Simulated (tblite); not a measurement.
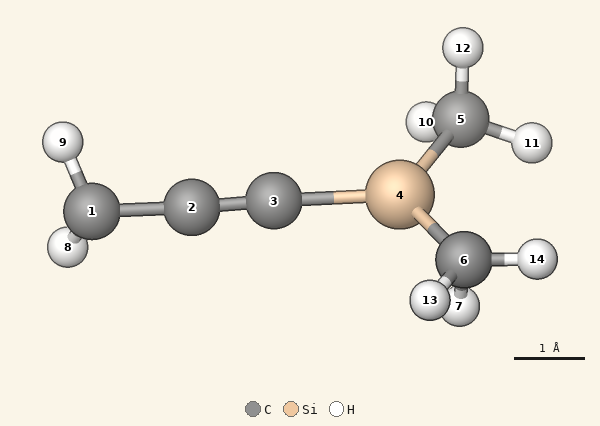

Figure 1. The structure as given in the input (ball-and-stick view, seen at a tilt; atoms are numbered from 1 in the order of the input). Bond lengths as drawn: C–C 1.19 to 1.45 Å, C–H 1.06 to 1.10 Å and C–Si 1.82 to 1.90 Å.

## Run report: C5H8Si (charge +1), geometry relaxation (part 1 of 4)

C5H8Si, charge +1, multiplicity 2, SMILES [CH2+]C#C[Si](C)C, computed with GFN2-xTB geometry optimisation, gas phase (tblite 0.8.0).

**What the program printed**
```
step      E/eV     max force
  0    -432.39407    6.388
  1    -432.62568    6.988
  2    -433.20110    2.564
  3    -433.54492    3.539
  4    -433.77896    2.433
  5    -433.96261    1.104
  6    -434.01707    0.775
  7    -434.07405    0.762
  8    -434.10764    0.783
  9    -434.17036    0.725
 10    -434.19650    0.341
 11    -434.20448    0.200
 12    -434.20919    0.164
 13    -434.21529    0.265
 14    -434.22129    0.246
 15    -434.22638    0.189
 16    -434.23103    0.224
 17    -434.23629    0.288
 18    -434.24195    0.270
 19    -434.24616    0.133
 20    -434.24815    0.092
 21    -434.24926    0.094
 22    -434.25031    0.101
 23    -434.25123    0.083
 24    -434.25199    0.068
 25    -434.25272    0.077
 26    -434.25359    0.107
 27    -434.25449    0.091
 28    -434.25515    0.062
 29    -434.25556    0.050
 30    -434.25600    0.065
 31    -434.25669    0.091
 32    -434.25769    0.098
 33    -434.25883    0.088
 34    -434.25993    0.082
 35    -434.26121    0.093
 36    -434.26266    0.124
 37    -434.26402    0.124
 38    -434.26520    0.093
 39    -434.26610    0.065
 40    -434.26673    0.061
 41    -434.26724    0.062
 42    -434.26782    0.073
 43    -434.26856    0.075
 44    -434.26935    0.120
 45    -434.26994    0.090
 46    -434.27061    0.059
 47    -434.27107    0.048
 48    -434.27143    0.045
 49    -434.27209    0.059
 50    -434.27278    0.080
 51    -434.27348    0.098
 52    -434.27440    0.109
 53    -434.27569    0.109
 54    -434.27760    0.108
 55    -434.27932    0.113
 56    -434.27946    0.209
 57    -434.28140    0.090
 58    -434.28209    0.076
 59    -434.28326    0.092
 60    -434.28493    0.119
 61    -434.28709    0.168
 62    -434.29006    0.172
 63    -434.29314    0.317
 64    -434.29688    0.414
 65    -434.28835    0.776
 66    -434.30227    0.203
 67    -434.30195    0.506
 68    -434.30581    0.117
 69    -434.30721    0.076
 70    -434.30811    0.126
 71    -434.30856    0.064
 72    -434.30897    0.052
 73    -434.30936    0.038
 74    -434.30993    0.041
 75    -434.31034    0.036
 76    -434.31060    0.041
 77    -434.31075    0.031
 78    -434.31088    0.061
 79    -434.31110    0.058
 80    -434.31157    0.061
 81    -434.31203    0.045
 82    -434.31252    0.046
 83    -434.31303    0.046
 84    -434.31220    0.234
 85    -434.31370    0.050
 86    -434.31401    0.036
 87    -434.31321    0.233
 88    -434.31437    0.024
 89    -434.31446    0.016
 90    -434.31451    0.037
 91    -434.31454    0.017
 92    -434.31456    0.011
 93    -434.31464    0.007
```

**Trajectory as extended XYZ (Å, eV, eV/Å), 58 of the 94 frames kept, from step=0 to step=93**
```
14
Properties=species:S:1:pos:R:3:forces:R:3 step=0 energy=-432.39407
C     3.7485   -0.0077   -0.2345   -3.4090  -1.4420   1.7870
C     2.3367    0.1169    0.0558    6.2320  -0.2050  -1.3860
C     1.1814    0.2003    0.3405   -3.8050   0.3880   0.6960
Si   -0.6008    0.3430    0.7173    1.4520  -1.0310   2.3680
C    -1.4810   -1.0079    1.7312   -0.0750   0.2650  -0.8220
C    -1.4810    1.8244    0.1401   -0.0280  -0.0560  -0.5140
H    -1.6209    1.1398   -0.6505   -1.0160  -0.8020  -2.9290
H     3.9025   -0.8105   -0.9285    0.3440   0.3700  -0.8530
H     4.3089   -0.2163    0.6774    0.2140   0.8570  -0.2590
H    -1.1268   -2.0012    1.4612    0.0490  -0.0500   0.0020
H    -2.5611   -0.9851    1.5403    0.1800   0.0130   0.1030
H    -1.3226   -0.8827    2.7897    0.0620   0.1080   0.2800
H    -0.9821    2.6022   -0.3987    0.4070   0.8730   0.4770
H    -2.5108    1.9992    0.3319   -0.6050   0.7140   1.0500
14
Properties=species:S:1:pos:R:3:forces:R:3 step=2 energy=-433.20110
C     3.6867   -0.0552   -0.1942    0.1000  -1.7170   0.3710
C     2.3956    0.1194    0.0441   -2.4530   0.2870   0.6890
C     1.1693    0.2054    0.3376    1.5720   0.0740  -0.4800
Si   -0.5765    0.3247    0.7793    0.7860   0.5840   0.8790
C    -1.4827   -1.0036    1.7159   -0.0150  -0.2750   0.4070
C    -1.4840    1.8128    0.1199   -0.3320  -1.2070  -1.2530
H    -1.6473    1.1243   -0.7231   -0.6160   0.2750  -1.2870
H     3.9127   -0.7970   -0.9503    0.2700   0.5700  -0.5120
H     4.3163   -0.1921    0.6704    0.3650   0.7000   0.0100
H    -1.1257   -2.0021    1.4610    0.0130  -0.0040  -0.0210
H    -2.5573   -0.9844    1.5425   -0.0410   0.0590  -0.0190
H    -1.3216   -0.8803    2.7938   -0.0660  -0.0270  -0.1850
H    -0.9717    2.6244   -0.3841    0.1390   0.2810   0.6730
H    -2.5229    2.0180    0.3603    0.2800   0.3980   0.7260
14
Properties=species:S:1:pos:R:3:forces:R:3 step=3 energy=-433.54492
C     3.6650   -0.1141   -0.1702   -0.2670  -0.9050   0.2460
C     2.3656    0.1267    0.0548    2.9650  -0.3750  -0.4990
C     1.1946    0.2097    0.3270   -3.4080   0.4430   0.8450
Si   -0.5464    0.3324    0.8229    0.3450   0.7070   0.1940
C    -1.4837   -1.0089    1.7203    0.1230  -0.0680   0.2790
C    -1.4933    1.7792    0.0818   -0.2600  -0.6000  -0.9620
H    -1.6721    1.1255   -0.7812   -0.5120   0.3790  -0.8970
H     3.9229   -0.7783   -0.9709    0.1880   0.2660  -0.5220
H     4.3279   -0.1662    0.6684    0.3210   0.4910   0.1600
H    -1.1250   -2.0025    1.4605    0.0290  -0.0740  -0.0210
H    -2.5570   -0.9827    1.5428   -0.0240   0.0870  -0.0530
H    -1.3229   -0.8802    2.7909   -0.0890  -0.1110   0.0850
H    -0.9645    2.6393   -0.3622   -0.1310  -0.3040   0.7290
H    -2.5203    2.0346    0.3884    0.7220   0.0650   0.4160
14
Properties=species:S:1:pos:R:3:forces:R:3 step=5 energy=-433.96261
C     3.6405   -0.2405   -0.1242    0.0550   0.0050   0.0170
C     2.3756    0.1223    0.0678    0.1290  -0.4990   0.2060
C     1.1680    0.2326    0.3304    0.2080   0.2310   0.1910
Si   -0.5235    0.3727    0.8938   -0.8400   0.3060  -0.6470
C    -1.4789   -1.0136    1.7333    0.1130   0.1930   0.0870
C    -1.5176    1.7194   -0.0049   -0.0410   0.2720   0.1310
H    -1.7333    1.1436   -0.9092   -0.3040   0.4750  -0.2140
H     3.9482   -0.7398   -1.0250    0.0860   0.0960  -0.0970
H     4.3590   -0.1067    0.6685    0.0640   0.0800  -0.1010
H    -1.1220   -2.0059    1.4588    0.0480   0.0760  -0.0040
H    -2.5544   -0.9754    1.5407    0.1450   0.0960  -0.0410
H    -1.3293   -0.8868    2.7980   -0.1120  -0.2320   0.3890
H    -0.9635    2.6375   -0.2979   -0.2210  -0.6990   0.2440
H    -2.4779    2.0551    0.4431    0.6700  -0.4000  -0.1620
14
Properties=species:S:1:pos:R:3:forces:R:3 step=7 energy=-434.07405
C     3.6442   -0.2734   -0.1146   -0.0990   0.2330  -0.0400
C     2.3785    0.0921    0.0852   -0.5830  -0.3730   0.3190
C     1.1651    0.2527    0.3459    0.6610   0.0870   0.1030
Si   -0.5541    0.3969    0.8721    0.0930  -0.5390  -0.3040
C    -1.4713   -1.0046    1.7448    0.0490   0.1360   0.0880
C    -1.5265    1.7095   -0.0269    0.0090  -0.2060  -0.1340
H    -1.7673    1.1801   -0.9522   -0.2590   0.4040  -0.1360
H     3.9592   -0.7231   -1.0427    0.0390   0.0700   0.0660
H     4.3707   -0.0874    0.6623    0.0370  -0.0450  -0.1310
H    -1.1183   -2.0002    1.4583    0.0550   0.2390   0.0220
H    -2.5453   -0.9679    1.5381    0.1210   0.0620   0.0210
H    -1.3377   -0.9025    2.8201   -0.0650  -0.1460   0.1160
H    -0.9716    2.6029   -0.2688    0.2840   0.1680  -0.1400
H    -2.4349    2.0393    0.4513   -0.3420  -0.0930   0.1510
14
Properties=species:S:1:pos:R:3:forces:R:3 step=8 energy=-434.10764
C     3.6422   -0.2802   -0.1117    0.0800   0.2060  -0.1020
C     2.3759    0.0736    0.0957   -0.4220  -0.3050   0.2480
C     1.1696    0.2620    0.3551    0.2940   0.0640   0.1630
Si   -0.5622    0.3953    0.8582    0.3720  -0.6640  -0.1850
C    -1.4676   -0.9989    1.7505    0.0090   0.0470   0.1150
C    -1.5294    1.7024   -0.0372   -0.0280  -0.1190  -0.1330
H    -1.7843    1.2008   -0.9701   -0.2510   0.3230  -0.1780
H     3.9639   -0.7161   -1.0478   -0.0180   0.0900   0.1590
H     4.3756   -0.0814    0.6578   -0.0090  -0.0760  -0.1500
H    -1.1159   -1.9937    1.4586    0.0620   0.2320   0.0300
H    -2.5398   -0.9640    1.5376    0.0760   0.0570   0.0390
H    -1.3420   -0.9109    2.8303   -0.0360  -0.0850   0.0080
H    -0.9692    2.5935   -0.2610    0.3360   0.2780  -0.1920
H    -2.4259    2.0319    0.4571   -0.4630  -0.0480   0.1770
14
Properties=species:S:1:pos:R:3:forces:R:3 step=10 energy=-434.19650
C     3.6413   -0.2815   -0.1111    0.1140   0.0980  -0.0530
C     2.3644   -0.0009    0.1363    0.1970  -0.0600  -0.0150
C     1.1865    0.2920    0.3951   -0.2100  -0.1040   0.1310
Si   -0.5702    0.3555    0.8025    0.2930  -0.1660   0.0540
C    -1.4575   -0.9818    1.7742   -0.0980  -0.1680   0.0320
C    -1.5403    1.6863   -0.0682   -0.0380   0.0660  -0.0360
H    -1.8480    1.2805   -1.0297   -0.1400   0.1650  -0.0860
H     3.9743   -0.6920   -1.0521   -0.0890   0.0320   0.0690
H     4.3888   -0.0708    0.6369    0.0260  -0.0530  -0.0050
H    -1.1045   -1.9635    1.4614    0.0800  -0.0680   0.0430
H    -2.5212   -0.9489    1.5387   -0.1210   0.0350   0.0800
H    -1.3555   -0.9385    2.8603    0.0780   0.1380  -0.1360
H    -0.9464    2.5752   -0.2499    0.1170   0.1200  -0.1140
H    -2.4210    2.0027    0.4789   -0.2080  -0.0360   0.0360
14
Properties=species:S:1:pos:R:3:forces:R:3 step=11 energy=-434.20448
C     3.6435   -0.2742   -0.1136    0.0170   0.0530   0.0160
C     2.3644   -0.0103    0.1405    0.1980   0.0030  -0.0260
C     1.1890    0.2920    0.4012   -0.0750  -0.1430   0.0790
Si   -0.5662    0.3451    0.7952    0.0310   0.0260   0.0600
C    -1.4587   -0.9831    1.7768   -0.0670  -0.1120  -0.0620
C    -1.5412    1.6879   -0.0691   -0.0030   0.0290  -0.0050
H    -1.8557    1.2920   -1.0333   -0.1130   0.1400  -0.0680
H     3.9728   -0.6903   -1.0492   -0.0480   0.0010  -0.0480
H     4.3897   -0.0731    0.6345    0.0830  -0.0160   0.0530
H    -1.1016   -1.9613    1.4627    0.0580  -0.1380   0.0450
H    -2.5216   -0.9468    1.5407   -0.1270   0.0160   0.0780
H    -1.3551   -0.9384    2.8604    0.0860   0.1480  -0.0760
H    -0.9409    2.5765   -0.2540    0.0220   0.0290  -0.0460
H    -2.4274    1.9981    0.4802   -0.0610  -0.0380  -0.0010
14
Properties=species:S:1:pos:R:3:forces:R:3 step=13 energy=-434.21529
C     3.6491   -0.2651   -0.1149    0.0490  -0.0230   0.0380
C     2.3703   -0.0153    0.1436   -0.0320   0.0880   0.0420
C     1.1922    0.2805    0.4098    0.1240  -0.1680   0.0270
Si   -0.5620    0.3381    0.7943   -0.2270   0.1260  -0.0510
C    -1.4641   -0.9914    1.7738    0.0130   0.0230  -0.0990
C    -1.5423    1.6913   -0.0699   -0.0110   0.0070  -0.0140
H    -1.8685    1.3099   -1.0393   -0.0340   0.0970   0.0230
H     3.9680   -0.6887   -1.0496    0.0020   0.0070  -0.0840
H     4.3959   -0.0764    0.6358    0.0900   0.0030   0.0350
H    -1.0961   -1.9692    1.4672   -0.0380  -0.1000   0.0550
H    -2.5306   -0.9447    1.5479   -0.0310  -0.0480   0.0610
H    -1.3484   -0.9275    2.8544    0.0630   0.0970  -0.0370
H    -0.9355    2.5803   -0.2608   -0.0980  -0.0830   0.0480
H    -2.4371    1.9925    0.4808    0.1310  -0.0260  -0.0440
14
Properties=species:S:1:pos:R:3:forces:R:3 step=15 energy=-434.22638
C     3.6601   -0.2612   -0.1132   -0.0430  -0.0390   0.0420
C     2.3786   -0.0179    0.1515   -0.0650   0.0860   0.0720
C     1.1965    0.2573    0.4254    0.0430  -0.1380   0.0270
Si   -0.5684    0.3379    0.7883   -0.0740  -0.0280  -0.1720
C    -1.4690   -0.9996    1.7662    0.0630   0.1110  -0.0380
C    -1.5462    1.6933   -0.0769   -0.0200  -0.0250  -0.0400
H    -1.8903    1.3413   -1.0512    0.0310  -0.0060   0.0390
H     3.9633   -0.6833   -1.0564    0.0270   0.0510  -0.0010
H     4.4104   -0.0780    0.6383    0.0430  -0.0110  -0.0440
H    -1.0925   -1.9835    1.4765   -0.1420   0.0470   0.0550
H    -2.5421   -0.9454    1.5607    0.0920  -0.1180   0.0310
H    -1.3369   -0.9090    2.8449    0.0350   0.0350  -0.0570
H    -0.9351    2.5784   -0.2624   -0.0860  -0.0140   0.0740
H    -2.4376    1.9841    0.4815    0.0960   0.0480   0.0120
14
Properties=species:S:1:pos:R:3:forces:R:3 step=16 energy=-434.23103
C     3.6639   -0.2618   -0.1111   -0.0700  -0.0260   0.0350
C     2.3815   -0.0187    0.1576    0.0120   0.0500   0.0510
C     1.1980    0.2449    0.4341   -0.0810  -0.1040   0.0350
Si   -0.5735    0.3374    0.7800    0.0660  -0.1200  -0.1770
C    -1.4691   -0.9999    1.7627    0.0540   0.0960  -0.0040
C    -1.5490    1.6928   -0.0823   -0.0130  -0.0250  -0.0310
H    -1.9007    1.3567   -1.0576    0.0350  -0.0560   0.0020
H     3.9624   -0.6788   -1.0600    0.0160   0.0710   0.0530
H     4.4183   -0.0781    0.6378    0.0100  -0.0230  -0.0740
H    -1.0943   -1.9879    1.4820   -0.1430   0.0860   0.0400
H    -2.5442   -0.9484    1.5669    0.0980  -0.1170   0.0130
H    -1.3314   -0.9009    2.8402    0.0370   0.0320  -0.0550
H    -0.9371    2.5760   -0.2599   -0.0370   0.0580   0.0550
H    -2.4339    1.9810    0.4828    0.0170   0.0770   0.0550
14
Properties=species:S:1:pos:R:3:forces:R:3 step=18 energy=-434.24195
C     3.6687   -0.2625   -0.1044   -0.0560   0.0110   0.0230
C     2.3876   -0.0180    0.1747    0.1220  -0.0450  -0.0070
C     1.1988    0.2093    0.4552   -0.2030  -0.0330   0.0010
Si   -0.5822    0.3274    0.7487    0.1840  -0.1710  -0.0980
C    -1.4665   -0.9949    1.7542   -0.0130  -0.0160   0.0600
C    -1.5553    1.6915   -0.0944    0.0000   0.0160   0.0090
H    -1.9219    1.3877   -1.0713    0.0170  -0.1140  -0.0740
H     3.9608   -0.6640   -1.0637   -0.0190   0.0820   0.0900
H     4.4365   -0.0809    0.6318   -0.0250  -0.0250  -0.0610
H    -1.1072   -1.9929    1.4967   -0.0440   0.0580  -0.0180
H    -2.5436   -0.9622    1.5817    0.0130  -0.0330  -0.0340
H    -1.3159   -0.8795    2.8270    0.0610   0.0640  -0.0020
H    -0.9435    2.5750   -0.2520    0.0520   0.1360   0.0090
H    -2.4256    1.9784    0.4890   -0.0900   0.0700   0.1020
14
Properties=species:S:1:pos:R:3:forces:R:3 step=20 energy=-434.24815
C     3.6692   -0.2588   -0.0996    0.0160   0.0090   0.0200
C     2.3917   -0.0151    0.1839   -0.0110  -0.0750   0.0030
C     1.1967    0.1820    0.4638   -0.0160  -0.0150  -0.0670
Si   -0.5821    0.3133    0.7252   -0.0380  -0.0260  -0.0180
C    -1.4661   -0.9926    1.7497   -0.0330  -0.0430   0.0410
C    -1.5578    1.6941   -0.0971    0.0010   0.0330   0.0100
H    -1.9283    1.3953   -1.0762    0.0190  -0.0660  -0.0240
H     3.9580   -0.6528   -1.0604   -0.0150   0.0530  -0.0010
H     4.4454   -0.0860    0.6264    0.0090   0.0050   0.0190
H    -1.1184   -1.9948    1.5047    0.0420  -0.0250  -0.0340
H    -2.5434   -0.9737    1.5889   -0.0450   0.0450  -0.0390
H    -1.3017   -0.8607    2.8173    0.0530   0.0660   0.0360
H    -0.9466    2.5825   -0.2488    0.0200   0.0370   0.0110
H    -2.4260    1.9816    0.4954   -0.0040   0.0020   0.0430
14
Properties=species:S:1:pos:R:3:forces:R:3 step=21 energy=-434.24926
C     3.6692   -0.2575   -0.0986    0.0260   0.0020   0.0180
C     2.3920   -0.0155    0.1844   -0.0540  -0.0700   0.0150
C     1.1956    0.1777    0.4623    0.0280  -0.0160  -0.0760
Si   -0.5820    0.3104    0.7223   -0.0930   0.0120  -0.0030
C    -1.4670   -0.9935    1.7500   -0.0190  -0.0220   0.0140
C    -1.5577    1.6957   -0.0962   -0.0020   0.0210  -0.0020
H    -1.9269    1.3923   -1.0760    0.0240  -0.0320   0.0140
H     3.9570   -0.6505   -1.0592   -0.0050   0.0430  -0.0290
H     4.4461   -0.0870    0.6261    0.0210   0.0130   0.0380
H    -1.1192   -1.9956    1.5047    0.0400  -0.0280  -0.0200
H    -2.5445   -0.9744    1.5885   -0.0320   0.0450  -0.0230
H    -1.2983   -0.8563    2.8165    0.0370   0.0480   0.0250
H    -0.9465    2.5855   -0.2487   -0.0040  -0.0050   0.0160
H    -2.4272    1.9830    0.4971    0.0330  -0.0130   0.0140
```

The GFN2-xTB geometry optimisation behind this (14 atoms in its input) took 1 s on one thread of Intel Xeon Platinum 8259CL. The host was shared, so the time is rough.
